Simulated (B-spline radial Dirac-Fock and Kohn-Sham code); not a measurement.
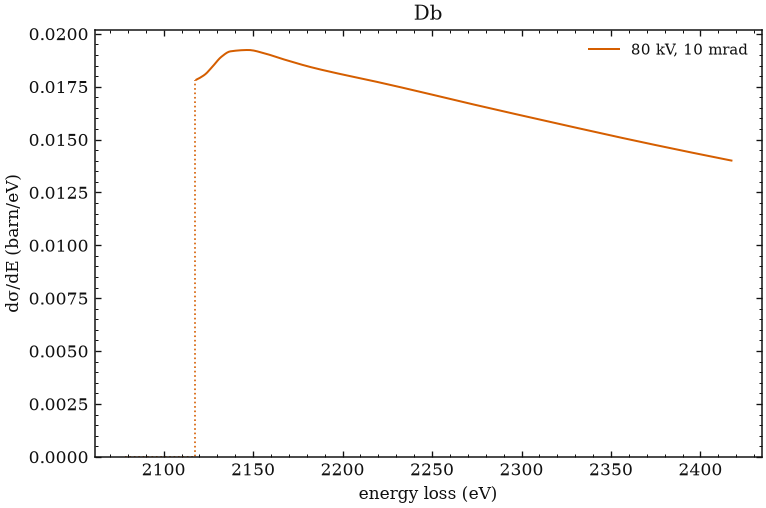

Fig. 1. Energy-differential cross section of an inner-shell edge in electron energy loss, for the beam voltage and collection angle in the key. System: neutral Db, N2 (4p1/2) edge at 2117.3 eV (a computed orbital energy). The calculation used the first Born approximation on oscillator strengths in a Dirac–Hartree–Slater potential with a Latter tail, continuum alone (no white lines or fine structure) (a radial B-spline solver).

Summarise the result.

The spectrum shows a delayed maximum about 30 eV above the edge: 0.018 b/eV just above threshold, 0.019 b/eV at most and 0.014 b/eV 300 eV higher, for 80 kV, 10 mrad. Integrated over the first 100 eV that is 1.85 b.
